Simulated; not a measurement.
# Is the response still linear at 0.3 V/Å? 1T-HgBrI bilayer, like faces together

The dipole of a slab grows in proportion to a weak field along its normal. Does the weak-field slope carry to a strong field?

How it was computed: unnamed code, plane waves with PAW datasets (the program's set soft_2), PBE-D3(BJ); atoms held at their relaxed places, 18 Å of vacuum, dipole correction, cell area 15.22 Å², 18×18 k-points, smearing 0.02585 eV. Without field the slab has a gap of 1.45 eV.

| run | field (V/Å) | dipole (e·Å) |
| --- | --- | --- |
| run 1 | −0.05 | −0.04240 |
| run 2 | 0.00 | 0.00166 |
| run 3 | 0.05 | 0.04573 |
| run 4 | 0.10 | 0.08981 |
| run 5 | 0.30 | ? |

Q: Estimate the withheld value from the rows shown.

A least-squares line through the 4 rows shown has slope 0.881400 and intercept 0.001665; no row lies more than 0.00001 e·Å off it. A perfect conductor with that slope would be 180.95 × 0.88140 / 15.22 = 10.48 Å thick. At 0.30 it gives 0.881400 × 0.30 + 0.001665 = 0.26608 e·Å, beyond the rows fitted. Rounding and scatter of the rows alone allow about ±0.00002 e·Å there.

The run itself gives 0.26642 e·Å: a miss of +0.00034 e·Å. That is under 1 % of the induced dipole, so the response is still linear.

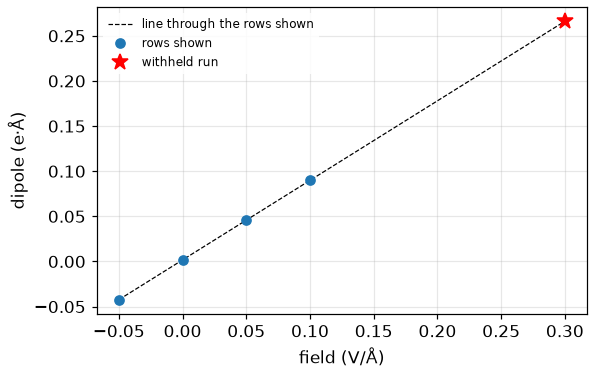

The fit and the withheld run.

Caveats: Ions are held, so this is the electronic response. Of the series that stay linear within 1 %, this collection keeps about one in seven, and it keeps all that bend. Spin-orbit coupling is left out, which changes the bands of elements this heavy.

Measured cost of this study's runs, whether or not they are used above (HgIBr, 6 atoms, cutoff 420 eV), all on 4 threads of Intel Xeon Platinum 8375C at 2.90GHz (Ice Lake), shared host:

| run | level | k-mesh | runs | wall time |
| --- | --- | --- | --- | --- |
| cell relaxation | PBE-D3(BJ) | 12×12×1 | 1 | 4.6 min |
| SCF, bands and DOS | PBE-D3(BJ) | 18×18×1 | 2 | 39 to 51 s each |
| SCF and bands | PBE-D3(BJ) | 18×18×1 | 4 | 26 to 33 s each |
| SCF and bands | PBE, spin-orbit | 12×12×1 | 2 | 1.9 to 2 min each |
